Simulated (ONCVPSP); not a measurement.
# Pseudopotential generation for phosphorus: ONCV, LDA (Perdew-Wang 92)

Do these settings give a usable potential? It is generated, then checked for transferability, scattering, ghosts and hardness.

The numbers are computed with ONCVPSP 4.0.1.1 (patched build) (LDA (Perdew-Wang 92), scalar-relativistic, spin-unpolarised reference atom).

## Step 1: Starting point

The settings as typed:

```json
{"element": "phosphorus (P, Z = 15)", "type": "optimised norm-conserving Vanderbilt (ONCV)", "frozen core": "[Ne]", "valence charge": "5", "reference configuration": "3s2 3p3", "partial waves": "3s: rc 1.40 bohr, ncon 4, nbas 8, qcut 5.1 1/bohr, 2 projectors, debl 0.8 Ha; 3p: rc 1.25 bohr, ncon 4, nbas 8, qcut 7.7 1/bohr, 2 projectors, debl 1.9 Ha; d scattering state at 0.2 Ha: rc 1.15 bohr, ncon 5, nbas 10, qcut 7.2 1/bohr, 3 projectors, debl 2.4 Ha", "local potential": "polynomial inside 1.00 bohr (lpopt 5, dvloc0 0 Ha)", "core correction": "not asked for"}
```

## Step 2: Generation

P.dat reads:

```
# ATOM AND REFERENCE CONFIGURATION
# atsym  z   nc   nv     iexc    psfile
  P 15.00    3    2  -001012      upf
#
#   n    l    f
    1    0    2.00
    2    0    2.00
    2    1    6.00
    3    0    2.00
    3    1    3.00
#
# PSEUDOPOTENTIAL AND OPTIMIZATION
# lmax
    2
#
#   l,   rc,      ep,       ncon, nbas, qcut
    0    1.40    0.00    4    8    5.10
    1    1.25    0.00    4    8    7.70
    2    1.15    0.20    5   10    7.20
#
# LOCAL POTENTIAL
# lloc, lpopt,  rc(5),   dvloc0
    4    5    1.00    0.00
#
# VANDERBILT-KLEINMAN-BYLANDER PROJECTORs
# l, nproj, debl
    0    2    0.80
    1    2    1.90
    2    3    2.40
#
# MODEL CORE CHARGE
# icmod, fcfact, rcfact
    0    0.00    0.00
#
# LOG DERIVATIVE ANALYSIS
# epsh1, epsh2, depsh
   -2.00    5.00    0.02
#
# OUTPUT GRID
# rlmax, drl
    6.00    0.01
#
# TEST CONFIGURATIONS
# ncnf
    4
# nvcnf
#   n    l    f
    2
    3    0    2.00
    3    1    2.00
#
    2
    3    0    2.00
    3    1    1.00
#
    2
    3    0    2.00
    3    1    0.00
#
    2
    3    0    1.00
    3    1    0.00
#
```

The run is started by

```
$ oncvpsp.x < P.dat > P.out
```

Output in P.out (without the consistency checks and plot data):

```text
ONCVPSP  (Optimized Norm-Conservinng Vanderbilt PSeudopotential)
scalar-relativistic version 4.0.1.1, modified

#   n    l    f        energy (Ha)
    1    0    2.00    -7.6293864E+01
    2    0    2.00    -6.3630301E+00
    2    1    6.00    -4.5759359E+00
    3    0    2.00    -5.1509877E-01
    3    1    3.00    -2.0567720E-01

Reference configufation results
  iterations    23
  all-electron total energy (Ha)   -3.40788524D+02

Begin loop to  construct optimized pseudo wave functions
and semi-local pseudopoentials for all angular momenta

   Wellstate for l =  0  n =  4
     eigenvalue =   0.2849
     asymptotic potential =   0.7849
     half-point radius =  5.1462

Calculating optimized projector #   1

 for l=   0

    Fraction of norm inside rc  0.261880
    Optimizing pswf for qcut=   5.10 a_B^-1,  ecut=  13.02 Ha
    Residual kinetic energy error=  1.16D-04 Ha

    Energy error per electron        Cutoff
         Ha          eV             Ha
         0.01000     0.27211        7.25
         0.00100     0.02721       10.46
         0.00010     0.00272       13.81
         0.00001     0.00027       58.67

Calculating optimized projector #   2

 for l=   0

    Fraction of norm inside rc  0.086885
    Optimizing pswf for qcut=   5.10 a_B^-1,  ecut=  13.02 Ha
    Residual kinetic energy error=  4.99D-04 Ha

    Energy error per electron        Cutoff
         Ha          eV             Ha
         0.01000     0.27211        6.27
         0.00100     0.02721        9.95
         0.00010     0.00272       64.06
         0.00001     0.00027      115.46

   Wellstate for l =  1  n =  4
     eigenvalue =   1.6943
     asymptotic potential =   2.1943
     half-point radius =  2.6753

Calculating optimized projector #   1

 for l=   1

    Fraction of norm inside rc  0.103335
    Optimizing pswf for qcut=   7.69 a_B^-1,  ecut=  29.56 Ha
    Residual kinetic energy error=  5.04D-04 Ha

    Energy error per electron        Cutoff
         Ha          eV             Ha
         0.01000     0.27211        4.23
         0.00100     0.02721       26.06
         0.00010     0.00272      109.68
         0.00001     0.00027      136.70

Calculating optimized projector #   2

 for l=   1

    Fraction of norm inside rc  0.143746
    Optimizing pswf for qcut=   7.69 a_B^-1,  ecut=  29.56 Ha
    Residual kinetic energy error=  9.93D-03 Ha

    Energy error per electron        Cutoff
         Ha          eV             Ha
         0.01000     0.27211       29.49
         0.00100     0.02721      141.83
         0.00010     0.00272      176.21
         0.00001     0.00027      231.45

   Wellstate for l =  2  n =  3
     eigenvalue =   0.2000
     asymptotic potential =   0.7000
     half-point radius =  6.1759

   Wellstate for l =  2  n =  4
     eigenvalue =   2.6000
     asymptotic potential =   3.1000
     half-point radius =  2.4113

   Wellstate for l =  2  n =  5
     eigenvalue =   5.0000
     asymptotic potential =   5.5000
     half-point radius =  2.5153

Calculating optimized projector #   1

 for l=   2

    Fraction of norm inside rc  0.031464
    Optimizing pswf for qcut=   7.20 a_B^-1,  ecut=  25.90 Ha
    Residual kinetic energy error=  6.57D-04 Ha

    Energy error per electron        Cutoff
         Ha          eV             Ha
         0.01000     0.27211       11.91
         0.00100     0.02721       23.72
         0.00010     0.00272       93.26
         0.00001     0.00027      262.19

Calculating optimized projector #   2

 for l=   2

    Fraction of norm inside rc  0.198204
    Optimizing pswf for qcut=   7.20 a_B^-1,  ecut=  25.90 Ha
    Residual kinetic energy error=  1.56D-02 Ha

    Energy error per electron        Cutoff
         Ha          eV             Ha
         0.01000     0.27211       27.99
         0.00100     0.02721       52.72
         0.00010     0.00272      176.25
         0.00001     0.00027      344.35

Calculating optimized projector #   3

 for l=   2

    Fraction of norm inside rc  0.115576
    Optimizing pswf for qcut=   7.20 a_B^-1,  ecut=  25.90 Ha
    Residual kinetic energy error=  3.60D-02 Ha

    Energy error per electron        Cutoff
         Ha          eV             Ha
         0.01000     0.27211       32.44
         0.00100     0.02721       43.69
         0.00010     0.00272      125.68
         0.00001     0.00027      255.76

Construct Vanderbilt / Kleinmman-Bylander projectors

B matrix Hermiticity error, ll=   0
   1   2    3.0816E-05

  Orthonormal projector coefficients  1.2002E+01  3.3059E+00

B matrix Hermiticity error, ll=   1
   1   2    8.1792E-05

  Orthonormal projector coefficients -1.8134E+01  2.7595E+00

B matrix Hermiticity error, ll=   2
   1   2    4.6257E-05
   1   3   -8.5023E-05
   2   3    1.4703E-04

  Orthonormal projector coefficients -2.5244E+02 -7.3269E+00 -2.6763E+00

Pseudoatom total energy   -6.408999

Diagnostic tests using Vanderbilt-Kleinman-Bylander pseudopotentials
  1 or more projectors used as specified by nproj input data

   l    rcore       rmatch      e in        delta e   norm test  slope test

   0   1.4037327   1.4463531  -0.5150988  -0.0000022   1.0000306   1.0000067
   0   1.4037327   1.4463531   0.2849012   0.0000073   1.0001400   1.0001400

   1   1.2529184   1.2909597  -0.2056772   0.0000070   1.0000461   1.0000378
run_diag: lschvkbbe ERROR   2   2   1  60  1.69432280E+00  1.67563240E+00
   1   1.2529184   1.2909597   1.6943228  -0.0186904   0.9962828   1.0214010

   2   1.1522615   1.1872467   0.2000000   0.0000537   1.0000951   1.0000951
   2   1.1522615   1.1872467   2.6000000   0.0000603   1.0001640   1.0001640
   2   1.1522615   1.1872467   5.0000000   0.0000035   1.0002842   1.0002842

 Testing for bound ghosts
   n   l    E NL Schr. Eq   E Basis Diag.   E Cutoff

   1   0       -0.515101       -0.497957    132.00

       1                       -3.038313    190.82  WARNING - GHOST(-)
   2   1       -0.205670       -0.113199    190.82

       2                       -9.820979    508.32  WARNING - GHOST(-)

 Testing for highly-localized positive-energy ghosts
       l    <radius>/rc     E Basis Diag.   E Cutoff

       0        0.711928        2.851256    132.00  WARNING - GHOST(+)

Test configuration 0

   n   l     f        eae           eps        diff
   1   0  2.0000  -76.29386425
   2   0  2.0000   -6.36303011
   2   1  6.0000   -4.57593588
   3   0  2.0000   -0.51509877   -0.51510097   -2.20D-06
   3   1  3.0000   -0.20567720   -0.20567016    7.04D-06

    Total energies and differences
      AE_ref= -3.40788524D+02  AE_tst= -3.40788524D+02  dif=  0.00D+00
      PS_ref= -6.40899887D+00  PS_tst= -6.40899887D+00  dif=  7.99D-15
      PSP excitation error= -7.99D-15

Test configuration 1

   n   l     f        eae           eps        diff
   1   0  2.0000  -76.69251467
   2   0  2.0000   -6.75345393
   2   1  6.0000   -4.96718825
   3   0  2.0000   -0.85702788   -0.85668042    3.47D-04
   3   1  2.0000   -0.52553780   -0.52527784    2.60D-04

    Total energies and differences
      AE_ref= -3.40788524D+02  AE_tst= -3.40427834D+02  dif=  3.61D-01
      PS_ref= -6.40899887D+00  PS_tst= -6.04837551D+00  dif=  3.61D-01
      PSP excitation error=  6.69D-05

Test configuration 2

   n   l     f        eae           eps        diff
   1   0  2.0000  -77.18409326
   2   0  2.0000   -7.22761437
   2   1  6.0000   -5.44299769
   3   0  2.0000   -1.24992856   -1.24798142    1.95D-03
   3   1  1.0000   -0.89633635   -0.89476894    1.57D-03

    Total energies and differences
      AE_ref= -3.40788524D+02  AE_tst= -3.39720632D+02  dif=  1.07D+00
      PS_ref= -6.40899887D+00  PS_tst= -5.34190834D+00  dif=  1.07D+00
      PSP excitation error=  8.01D-04

Test configuration 3

   n   l     f        eae           eps        diff
   1   0  2.0000  -77.75925623
   2   0  2.0000   -7.77448493
   2   1  6.0000   -5.99247477
   3   0  2.0000   -1.68103356   -1.67445108    6.58D-03

    Total energies and differences
      AE_ref= -3.40788524D+02  AE_tst= -3.38622218D+02  dif=  2.17D+00
      PS_ref= -6.40899887D+00  PS_tst= -4.24669529D+00  dif=  2.16D+00
      PSP excitation error=  4.00D-03

Test configuration 4

   n   l     f        eae           eps        diff
   1   0  2.0000  -78.44714326
   2   0  2.0000   -8.42488317
   2   1  6.0000   -6.64522743
   3   0  1.0000   -2.15623890   -2.13537330    2.09D-02

    Total energies and differences
      AE_ref= -3.40788524D+02  AE_tst= -3.36704463D+02  dif=  4.08D+00
      PS_ref= -6.40899887D+00  PS_tst= -2.34140898D+00  dif=  4.07D+00
      PSP excitation error=  1.65D-02
```

It took 6.8 s on 1 thread of Neoverse-N1, shared host.

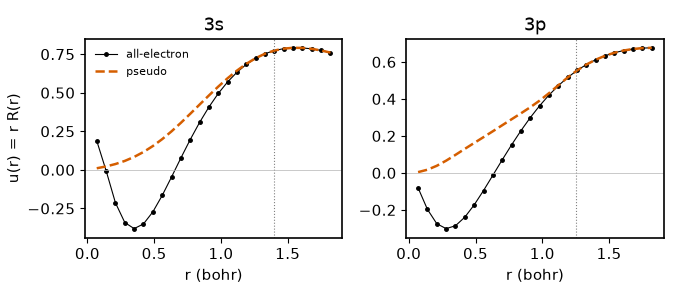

Bound waves of the atom and their pseudo partners (3s, 3p), with the matching radii dotted. The curves join 26 sampled radii.

## Step 3: Transferability, from the output's test configurations

Excitation and ionisation energies from 3s2 3p3, with the error of the potential.

| valence configuration | charge | ΔE all-electron (eV) | error AE − PS (meV) |
| --- | --- | --- | --- |
| 3s2 3p2 | +1 | 9.815 | +1.8 |
| 3s2 3p1 | +2 | 29.059 | +22 |
| 3s2 3p0 | +3 | 58.948 | +109 |
| 3s1 3p0 | +4 | 111.134 | +449 |

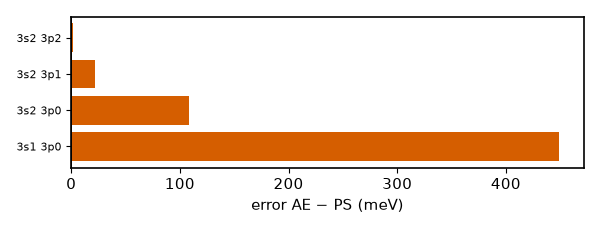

Error of the potential in each test configuration.

## Step 4: Scattering by logarithmic derivatives

Taken from the files of the generation run. The phase is arctan(r·R′/R) of the radial function R, unwrapped, with energies in Ha. A pole is an energy at which the radial function vanishes at the test radius. The pseudo phase is shifted by a multiple of π to meet the all-electron one at the reference energy. Levels narrower than the energy grid can be missing from the poles. The last column is the largest difference on the grid between −0.5 and +0.5 Ha.

| channel | radius (bohr) | reference (Ha) | poles AE | poles PS | window around the reference with phases within 0.05 rad (Ha) | largest difference near zero (rad) |
| --- | --- | --- | --- | --- | --- | --- |
| s | 1.42 | -0.52 | 3.65 | 2.56, 4.37 | below 2.5 | 0.000 |
| p | 1.27 | -0.21 | none | none | the whole range | 0.000 |
| d | 1.17 | 0.20 | none | none | the whole range | 0.000 |

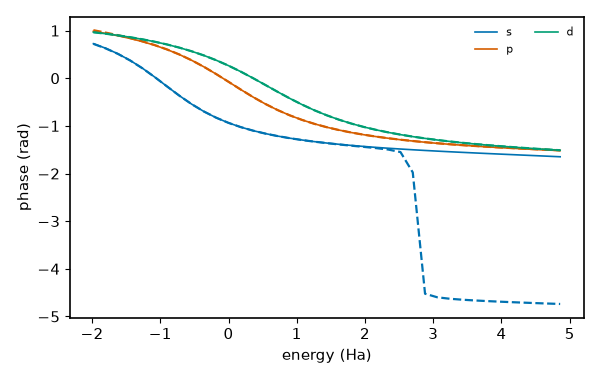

All-electron (solid) and pseudo (dashed) phases against energy.

## Step 5: Plane-wave cutoff and ghosts

From the same output: the cutoffs (Ha) at which the residual kinetic energy of the hardest occupied pseudo-wave falls to 1 and 0.1 mHa per electron are 26 Ha and 110 Ha.

The program's own ghost test: GHOST(-) flagged for p at -82.7 eV, d at -267.2 eV; GHOST(+) flagged for s at 77.6 eV.

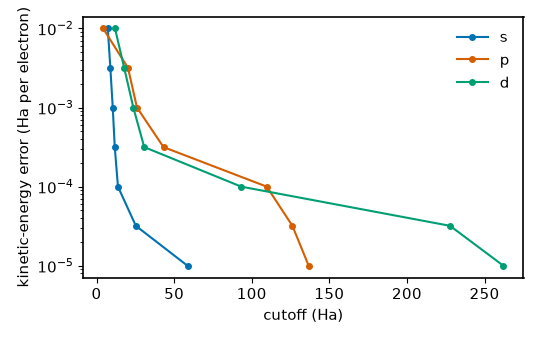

Convergence profile of the first projector's wave in each channel.

## Step 6: Outcome

```
                                                quantity                            value
  cutoffs for 1 and 0.1 mHa per electron, occupied waves                 26 Ha and 110 Ha
                                            bound ghosts  p at -82.68 eV, d at -267.24 eV
                                          GHOST(+) flags                       s at 78 eV
                            largest test error (AE − PS)            +449 meV, for 3s1 3p0
largest phase difference near zero energy, channels read                        0.000 rad
```

In words: A bound ghost (p, d) makes it unfit for use: electrons can fall into a state that the atom doesn't have. By total energies transferability is poor: the largest error is 449 meV on 111.1 eV, for 3s1 3p0. That test lies far up in energy; among those under 40 eV, nearer to bonding, the largest error is 22 meV. By its cutoff, 26 Ha for the looser tolerance, it is of middling hardness. The tighter tolerance needs 110 Ha, and converged work needs a cutoff nearer that. At the looser tolerance the 3p wave is the slowest; 3s needs 10 Ha. Near zero energy the phases of the channels with partial waves agree within 0.001 rad. The program also flags highly localised states, GHOST(+) (s). All of this concerns the isolated atom, not yet a solid.
